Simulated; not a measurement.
# Molecular dynamics, with input and output: SiNH6OF (part 1 of 3)

- system: SiNH6OF
- method: RKS BLYP-D4/6-31G*

It belongs to a series of runs on one base structure; here: dynamics from the highest image of the converged band. Figures and captions count atoms from 1; the log counts them from 0 in places.

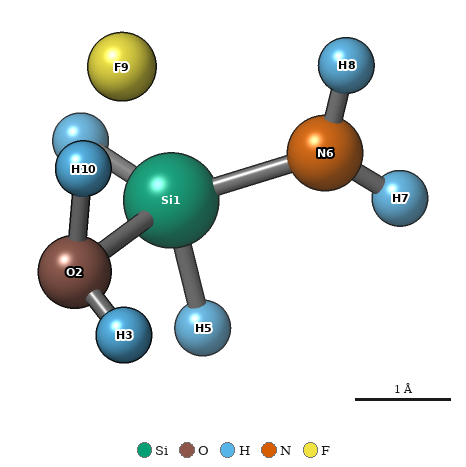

Figure 1. The structure as given in the input (ball-and-stick view, seen at a tilt; atoms are numbered from 1 in the order of the input).

### The input
```yaml
crystal:
  periodic: [false, false, false]
  atoms:
    - { symbol: Si, position_ang: [-0.038389, -0.210972, 0.023978] }
    - { symbol: O, position_ang: [0.180973, -0.099016, 1.888331] }
    - { symbol: H, position_ang: [-0.675091, -0.206806, 2.35759] }
    - { symbol: H, position_ang: [1.169234, 0.395871, -0.600512] }
    - { symbol: H, position_ang: [-1.082694, 0.885192, -0.018352] }
    - { symbol: "N", position_ang: [-1.017767, -1.477539, -0.620039] }
    - { symbol: H, position_ang: [-1.894879, -1.264308, -1.0928] }
    - { symbol: H, position_ang: [-0.648758, -2.404723, -0.824698] }
    - { symbol: F, position_ang: [1.138171, -1.693754, 0.682212] }
    - { symbol: H, position_ang: [0.753203, -1.093147, 1.695992] }
basis:
  gaussian: { orbitals: "6-31G*" }
hamiltonian:
  xc: blyp
  dispersion: d4
md:
  timestep: 0.5
  n_steps: 119
  ensemble: nve
  temperature: 100.0
  initial_velocities: maxwell_boltzmann
  seed: 10734
```

Hardware: 1 thread of Intel Xeon @ 2.50GHz (Skylake/Cascade Lake), 32 GiB of memory available, shared host.

Launched with:
```bash
dft run input.yaml --threads 1 --pin off --max-ram 2048MiB --backend cpu --events-out ev --progress --plain --runs-dir out
```

### The program's output
```
Engine: dft, x86_64-unknown-linux-gnu
Functional definition: BLYP
  parameter beta = 0.0042
  parameter a = 0.04918
  parameter b = 0.132
  parameter c = 0.2533
  parameter d = 0.349
  exchange = b88_x(beta = beta)
  correlation = lyp_c(a = a, b = b, c = c, d = d)
925 factors; their error is unknown
mean field evaluation 1: about -14215.9266 eV, gradient 8.2e1 eV
mean field evaluation 2: about -14179.8967 eV, gradient 1.4e2 eV
mean field evaluation 4: about -14227.7443 eV, gradient 1.3e1 eV
mean field evaluation 8: about -14228.0173 eV, gradient 3.0e-1 eV
mean field evaluation 16: about -14227.9588 eV, gradient 5.9e-5 eV
mean field -14227.95877300 eV, -522.8678408509 hartree, gradient 5.9e-5 eV, S^2 0.000000; 0 other end points of the search recorded, 0 dependent functions left out
the calculation of the forces begins
reference -14227.95905823 eV, -522.8678513328 hartree; 22, 22 occupied and 54, 54 virtual orbitals, 925 factors
md step     0: t =     0.00 fs  T =   100.0 K  F+E_penalty+E_count = -14228.31638148 eV  E_kin = 0.103408 eV  conserved = -14228.21297348 eV  (26 SCF iters)
these checks for a lower state are left out or cut short: starts, cluster_reference, orbital_swaps, neighbouring_geometries, increment
925 factors; their error is unknown
mean field -14227.95751470 eV, -522.8677946091 hartree, gradient 2.4e-5 eV, S^2 0.000000; 0 other end points of the search recorded, 0 dependent functions left out
the calculation of the forces begins
reference -14227.95779981 eV, -522.8678050867 hartree; 22, 22 occupied and 54, 54 virtual orbitals, 925 factors
md step     1: t =     0.50 fs  T =    98.9 K  F+E_penalty+E_count = -14228.31526514 eV  E_kin = 0.102304 eV  conserved = -14228.21296160 eV  (30 SCF iters)
[... from here on the SCF iterations and repeated set-up lines of each step are left out, up to the last step ...]
md step     2: t =     1.00 fs  T =    95.8 K  F+E_penalty+E_count = -14228.31200933 eV  E_kin = 0.099084 eV  conserved = -14228.21292572 eV  (30 SCF iters)
md step     3: t =     1.50 fs  T =    91.2 K  F+E_penalty+E_count = -14228.30718033 eV  E_kin = 0.094304 eV  conserved = -14228.21287593 eV  (29 SCF iters)
md step     4: t =     2.00 fs  T =    85.8 K  F+E_penalty+E_count = -14228.30156096 eV  E_kin = 0.088735 eV  conserved = -14228.21282628 eV  (31 SCF iters)
md step     5: t =     2.50 fs  T =    80.4 K  F+E_penalty+E_count = -14228.29593161 eV  E_kin = 0.083142 eV  conserved = -14228.21278937 eV  (30 SCF iters)
md step     6: t =     3.00 fs  T =    75.5 K  F+E_penalty+E_count = -14228.29087544 eV  E_kin = 0.078104 eV  conserved = -14228.21277130 eV  (29 SCF iters)
md step     7: t =     3.50 fs  T =    71.5 K  F+E_penalty+E_count = -14228.28668316 eV  E_kin = 0.073913 eV  conserved = -14228.21277022 eV  (23 SCF iters)
md step     8: t =     4.00 fs  T =    68.3 K  F+E_penalty+E_count = -14228.28337927 eV  E_kin = 0.070601 eV  conserved = -14228.21277864 eV  (23 SCF iters)
md step     9: t =     4.50 fs  T =    65.8 K  F+E_penalty+E_count = -14228.28083350 eV  E_kin = 0.068045 eV  conserved = -14228.21278895 eV  (23 SCF iters)
md step    10: t =     5.00 fs  T =    63.9 K  F+E_penalty+E_count = -14228.27888488 eV  E_kin = 0.066089 eV  conserved = -14228.21279584 eV  (24 SCF iters)
md step    11: t =     5.50 fs  T =    62.5 K  F+E_penalty+E_count = -14228.27742397 eV  E_kin = 0.064626 eV  conserved = -14228.21279838 eV  (23 SCF iters)
md step    12: t =     6.00 fs  T =    61.5 K  F+E_penalty+E_count = -14228.27640784 eV  E_kin = 0.063609 eV  conserved = -14228.21279904 eV  (23 SCF iters)
md step    13: t =     6.50 fs  T =    60.9 K  F+E_penalty+E_count = -14228.27582138 eV  E_kin = 0.063020 eV  conserved = -14228.21280157 eV  (23 SCF iters)
md step    14: t =     7.00 fs  T =    60.7 K  F+E_penalty+E_count = -14228.27561737 eV  E_kin = 0.062808 eV  conserved = -14228.21280913 eV  (22 SCF iters)
md step    15: t =     7.50 fs  T =    60.8 K  F+E_penalty+E_count = -14228.27566851 eV  E_kin = 0.062846 eV  conserved = -14228.21282231 eV  (30 SCF iters)
md step    16: t =     8.00 fs  T =    60.8 K  F+E_penalty+E_count = -14228.27575760 eV  E_kin = 0.062919 eV  conserved = -14228.21283873 eV  (31 SCF iters)
md step    17: t =     8.50 fs  T =    60.7 K  F+E_penalty+E_count = -14228.27561616 eV  E_kin = 0.062763 eV  conserved = -14228.21285340 eV  (30 SCF iters)
md step    18: t =     9.00 fs  T =    60.1 K  F+E_penalty+E_count = -14228.27500568 eV  E_kin = 0.062146 eV  conserved = -14228.21285989 eV  (30 SCF iters)
md step    19: t =     9.50 fs  T =    59.0 K  F+E_penalty+E_count = -14228.27381936 eV  E_kin = 0.060967 eV  conserved = -14228.21285282 eV  (26 SCF iters)
md step    20: t =    10.00 fs  T =    57.4 K  F+E_penalty+E_count = -14228.27216499 eV  E_kin = 0.059334 eV  conserved = -14228.21283087 eV  (29 SCF iters)
md step    21: t =    10.50 fs  T =    55.7 K  F+E_penalty+E_count = -14228.27038443 eV  E_kin = 0.057586 eV  conserved = -14228.21279838 eV  (30 SCF iters)
md step    22: t =    11.00 fs  T =    54.4 K  F+E_penalty+E_count = -14228.26898183 eV  E_kin = 0.056216 eV  conserved = -14228.21276549 eV  (29 SCF iters)
md step    23: t =    11.50 fs  T =    53.9 K  F+E_penalty+E_count = -14228.26846659 eV  E_kin = 0.055722 eV  conserved = -14228.21274415 eV  (28 SCF iters)
md step    24: t =    12.00 fs  T =    54.6 K  F+E_penalty+E_count = -14228.26916790 eV  E_kin = 0.056425 eV  conserved = -14228.21274305 eV  (30 SCF iters)
md step    25: t =    12.50 fs  T =    56.4 K  F+E_penalty+E_count = -14228.27110120 eV  E_kin = 0.058338 eV  conserved = -14228.21276316 eV  (30 SCF iters)
md step    26: t =    13.00 fs  T =    59.1 K  F+E_penalty+E_count = -14228.27395224 eV  E_kin = 0.061155 eV  conserved = -14228.21279741 eV  (29 SCF iters)
md step    27: t =    13.50 fs  T =    62.2 K  F+E_penalty+E_count = -14228.27718650 eV  E_kin = 0.064352 eV  conserved = -14228.21283413 eV  (29 SCF iters)
md step    28: t =    14.00 fs  T =    65.1 K  F+E_penalty+E_count = -14228.28023028 eV  E_kin = 0.067368 eV  conserved = -14228.21286243 eV  (29 SCF iters)
md step    29: t =    14.50 fs  T =    67.5 K  F+E_penalty+E_count = -14228.28264119 eV  E_kin = 0.069765 eV  conserved = -14228.21287643 eV  (29 SCF iters)
md step    30: t =    15.00 fs  T =    69.0 K  F+E_penalty+E_count = -14228.28420288 eV  E_kin = 0.071326 eV  conserved = -14228.21287662 eV  (30 SCF iters)
md step    31: t =    15.50 fs  T =    69.7 K  F+E_penalty+E_count = -14228.28492334 eV  E_kin = 0.072056 eV  conserved = -14228.21286725 eV  (30 SCF iters)
md step    32: t =    16.00 fs  T =    69.7 K  F+E_penalty+E_count = -14228.28496350 eV  E_kin = 0.072109 eV  conserved = -14228.21285492 eV  (30 SCF iters)
md step    33: t =    16.50 fs  T =    69.3 K  F+E_penalty+E_count = -14228.28453574 eV  E_kin = 0.071691 eV  conserved = -14228.21284448 eV  (29 SCF iters)
md step    34: t =    17.00 fs  T =    68.6 K  F+E_penalty+E_count = -14228.28382236 eV  E_kin = 0.070983 eV  conserved = -14228.21283888 eV  (30 SCF iters)
md step    35: t =    17.50 fs  T =    67.8 K  F+E_penalty+E_count = -14228.28293529 eV  E_kin = 0.070099 eV  conserved = -14228.21283658 eV  (29 SCF iters)
md step    36: t =    18.00 fs  T =    66.8 K  F+E_penalty+E_count = -14228.28193320 eV  E_kin = 0.069099 eV  conserved = -14228.21283400 eV  (29 SCF iters)
md step    37: t =    18.50 fs  T =    65.8 K  F+E_penalty+E_count = -14228.28087789 eV  E_kin = 0.068051 eV  conserved = -14228.21282658 eV  (27 SCF iters)
md step    38: t =    19.00 fs  T =    64.9 K  F+E_penalty+E_count = -14228.27990417 eV  E_kin = 0.067093 eV  conserved = -14228.21281139 eV  (29 SCF iters)
md step    39: t =    19.50 fs  T =    64.3 K  F+E_penalty+E_count = -14228.27926275 eV  E_kin = 0.066473 eV  conserved = -14228.21278957 eV  (29 SCF iters)
md step    40: t =    20.00 fs  T =    64.3 K  F+E_penalty+E_count = -14228.27930002 eV  E_kin = 0.066533 eV  conserved = -14228.21276727 eV  (30 SCF iters)
md step    41: t =    20.50 fs  T =    65.4 K  F+E_penalty+E_count = -14228.28036170 eV  E_kin = 0.067607 eV  conserved = -14228.21275423 eV  (30 SCF iters)
md step    42: t =    21.00 fs  T =    67.6 K  F+E_penalty+E_count = -14228.28264632 eV  E_kin = 0.069888 eV  conserved = -14228.21275879 eV  (30 SCF iters)
md step    43: t =    21.50 fs  T =    70.9 K  F+E_penalty+E_count = -14228.28607581 eV  E_kin = 0.073292 eV  conserved = -14228.21278382 eV  (23 SCF iters)
md step    44: t =    22.00 fs  T =    74.9 K  F+E_penalty+E_count = -14228.29025431 eV  E_kin = 0.077431 eV  conserved = -14228.21282372 eV  (23 SCF iters)
md step    45: t =    22.50 fs  T =    79.0 K  F+E_penalty+E_count = -14228.29455509 eV  E_kin = 0.081689 eV  conserved = -14228.21286620 eV  (23 SCF iters)
md step    46: t =    23.00 fs  T =    82.6 K  F+E_penalty+E_count = -14228.29831034 eV  E_kin = 0.085413 eV  conserved = -14228.21289754 eV  (30 SCF iters)
md step    47: t =    23.50 fs  T =    85.2 K  F+E_penalty+E_count = -14228.30102571 eV  E_kin = 0.088118 eV  conserved = -14228.21290763 eV  (30 SCF iters)
md step    48: t =    24.00 fs  T =    86.7 K  F+E_penalty+E_count = -14228.30253515 eV  E_kin = 0.089641 eV  conserved = -14228.21289424 eV  (30 SCF iters)
md step    49: t =    24.50 fs  T =    87.2 K  F+E_penalty+E_count = -14228.30304008 eV  E_kin = 0.090178 eV  conserved = -14228.21286227 eV  (30 SCF iters)
md step    50: t =    25.00 fs  T =    87.2 K  F+E_penalty+E_count = -14228.30303457 eV  E_kin = 0.090213 eV  conserved = -14228.21282149 eV  (23 SCF iters)
md step    51: t =    25.50 fs  T =    87.4 K  F+E_penalty+E_count = -14228.30315468 eV  E_kin = 0.090372 eV  conserved = -14228.21278262 eV  (23 SCF iters)
md step    52: t =    26.00 fs  T =    88.2 K  F+E_penalty+E_count = -14228.30401005 eV  E_kin = 0.091256 eV  conserved = -14228.21275444 eV  (24 SCF iters)
md step    53: t =    26.50 fs  T =    90.2 K  F+E_penalty+E_count = -14228.30604736 eV  E_kin = 0.093306 eV  conserved = -14228.21274093 eV  (24 SCF iters)
md step    54: t =    27.00 fs  T =    93.6 K  F+E_penalty+E_count = -14228.30948229 eV  E_kin = 0.096741 eV  conserved = -14228.21274173 eV  (23 SCF iters)
md step    55: t =    27.50 fs  T =    98.2 K  F+E_penalty+E_count = -14228.31430705 eV  E_kin = 0.101555 eV  conserved = -14228.21275210 eV  (23 SCF iters)
md step    56: t =    28.00 fs  T =   104.1 K  F+E_penalty+E_count = -14228.32036356 eV  E_kin = 0.107599 eV  conserved = -14228.21276505 eV  (22 SCF iters)
md step    57: t =    28.50 fs  T =   110.9 K  F+E_penalty+E_count = -14228.32744865 eV  E_kin = 0.114673 eV  conserved = -14228.21277544 eV  (31 SCF iters)
md step    58: t =    29.00 fs  T =   118.6 K  F+E_penalty+E_count = -14228.33540011 eV  E_kin = 0.122619 eV  conserved = -14228.21278127 eV  (27 SCF iters)
md step    59: t =    29.50 fs  T =   127.0 K  F+E_penalty+E_count = -14228.34412452 eV  E_kin = 0.131339 eV  conserved = -14228.21278586 eV  (30 SCF iters)
md step    60: t =    30.00 fs  T =   136.1 K  F+E_penalty+E_count = -14228.35354474 eV  E_kin = 0.140749 eV  conserved = -14228.21279623 eV  (29 SCF iters)
md step    61: t =    30.50 fs  T =   145.7 K  F+E_penalty+E_count = -14228.36349330 eV  E_kin = 0.150675 eV  conserved = -14228.21281879 eV  (30 SCF iters)
md step    62: t =    31.00 fs  T =   155.5 K  F+E_penalty+E_count = -14228.37361649 eV  E_kin = 0.160761 eV  conserved = -14228.21285505 eV  (29 SCF iters)
md step    63: t =    31.50 fs  T =   164.8 K  F+E_penalty+E_count = -14228.38335873 eV  E_kin = 0.170460 eV  conserved = -14228.21289839 eV  (29 SCF iters)
md step    64: t =    32.00 fs  T =   173.2 K  F+E_penalty+E_count = -14228.39206445 eV  E_kin = 0.179128 eV  conserved = -14228.21293678 eV  (29 SCF iters)
md step    65: t =    32.50 fs  T =   180.1 K  F+E_penalty+E_count = -14228.39916618 eV  E_kin = 0.186209 eV  conserved = -14228.21295706 eV  (29 SCF iters)
md step    66: t =    33.00 fs  T =   185.1 K  F+E_penalty+E_count = -14228.40438599 eV  E_kin = 0.191435 eV  conserved = -14228.21295076 eV  (29 SCF iters)
md step    67: t =    33.50 fs  T =   188.5 K  F+E_penalty+E_count = -14228.40786687 eV  E_kin = 0.194950 eV  conserved = -14228.21291687 eV  (29 SCF iters)
md step    68: t =    34.00 fs  T =   190.8 K  F+E_penalty+E_count = -14228.41018548 eV  E_kin = 0.197323 eV  conserved = -14228.21286246 eV  (29 SCF iters)
md step    69: t =    34.50 fs  T =   192.9 K  F+E_penalty+E_count = -14228.41223993 eV  E_kin = 0.199440 eV  conserved = -14228.21279999 eV  (30 SCF iters)
md step    70: t =    35.00 fs  T =   195.6 K  F+E_penalty+E_count = -14228.41504586 eV  E_kin = 0.202301 eV  conserved = -14228.21274513 eV  (30 SCF iters)
md step    71: t =    35.50 fs  T =   200.0 K  F+E_penalty+E_count = -14228.41948896 eV  E_kin = 0.206777 eV  conserved = -14228.21271234 eV  (30 SCF iters)
md step    72: t =    36.00 fs  T =   206.4 K  F+E_penalty+E_count = -14228.42609790 eV  E_kin = 0.213387 eV  conserved = -14228.21271102 eV  (30 SCF iters)
md step    73: t =    36.50 fs  T =   214.8 K  F+E_penalty+E_count = -14228.43490016 eV  E_kin = 0.222158 eV  conserved = -14228.21274213 eV  (31 SCF iters)
md step    74: t =    37.00 fs  T =   224.9 K  F+E_penalty+E_count = -14228.44541212 eV  E_kin = 0.232615 eV  conserved = -14228.21279681 eV  (31 SCF iters, 3 dispersion substeps)
md step    75: t =    37.50 fs  T =   235.9 K  F+E_penalty+E_count = -14228.45677989 eV  E_kin = 0.243921 eV  conserved = -14228.21285891 eV  (30 SCF iters, 3 dispersion substeps)
md step    76: t =    38.00 fs  T =   246.7 K  F+E_penalty+E_count = -14228.46803259 eV  E_kin = 0.255122 eV  conserved = -14228.21291096 eV  (29 SCF iters, 3 dispersion substeps)
md step    77: t =    38.50 fs  T =   256.7 K  F+E_penalty+E_count = -14228.47835788 eV  E_kin = 0.265418 eV  conserved = -14228.21293938 eV  (26 SCF iters, 3 dispersion substeps)
md step    78: t =    39.00 fs  T =   265.3 K  F+E_penalty+E_count = -14228.48730278 eV  E_kin = 0.274361 eV  conserved = -14228.21294133 eV  (29 SCF iters, 3 dispersion substeps)
md step    79: t =    39.50 fs  T =   272.6 K  F+E_penalty+E_count = -14228.49482417 eV  E_kin = 0.281901 eV  conserved = -14228.21292269 eV  (29 SCF iters, 3 dispersion substeps)
md step    80: t =    40.00 fs  T =   278.8 K  F+E_penalty+E_count = -14228.50120004 eV  E_kin = 0.288306 eV  conserved = -14228.21289440 eV  (29 SCF iters, 3 dispersion substeps)
```

The BLYP-D4/6-31G* dynamics run behind this (10 atoms in its input) took 7 min of wall time on one thread of Intel Xeon Platinum 8259CL (Skylake/Cascade Lake). The machine was shared with other jobs. The program was a development build.
